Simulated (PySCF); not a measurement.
System: C$_{8}$H$_{5}$F$_{3}$O$_{2}$Ru (RuCp(CO)2(CF3)).

The calculation's input:

```
{"job": {"kind": "uv", "xc": "PBE0", "basis": "def2-SVPD", "ip": false, "nstates": 10}, "charge": 0, "multiplicity": 1}
Ru     0.149582     0.264556    -0.416771
C     -0.515794    -0.890134     1.411220
C     -1.176860     0.367566     1.403792
C     -0.173139     1.389380     1.533134
C      1.089936     0.758223     1.594309
C      0.883539    -0.661947     1.502875
H     -0.996286    -1.862086     1.312846
H     -2.252601     0.524689     1.355556
H     -0.356270     2.461771     1.581316
H      2.052340     1.257186     1.697595
H      1.655299    -1.428401     1.542599
C      1.698591     0.249183    -1.453819
O      2.676572     0.247991    -2.048912
C     -0.699592     1.454470    -1.573438
O     -1.235151     2.211620    -2.244583
C     -0.569885    -1.278903    -1.572912
F      0.013876    -2.457332    -1.255353
F     -0.412426    -1.142826    -2.904364
F     -1.894500    -1.471565    -1.380501
```

Command:

```sh
OMP_NUM_THREADS=2 python probes_run.py task.json out
```

Geometry: PBE0-D3(BJ)/def2-SVP; core potentials replace the inner electrons of Ru.

These are results of PySCF 2.14.0, PBE0/def2-SVPD, SCF density, gas phase, scalar-relativistic core potentials on the heavy atoms, not measurements.

Q: Predict the electron density and electron localisation function between the atoms.

A: C–C (1.41 Å): ρ is about 2 e/Å³ halfway; the ELF peaks at about 0.95 between the atoms: localised, covalent bonding.
C–H (1.09 Å): ρ at the midpoint is about 2 e/Å³; the ELF climbs to about 1 towards the hydrogen, as it does in any bond to H (a covalent bond by its length).

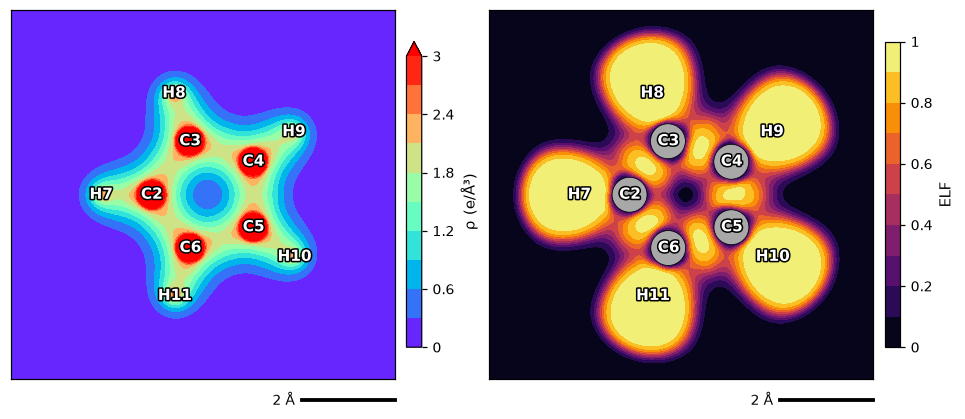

Computed electron density and electron localisation function on the plane of atoms C2, C6 and H11, in this order. Grey discs cover the atomic cores in the ELF map. 

The TDDFT PBE0/def2-SVPD run behind this (19 atoms in its input) needed 67 s (wall time) on 2 threads of AMD EPYC 9R45, with a peak memory of 2.4 GiB. The host was shared, so the time is rough.
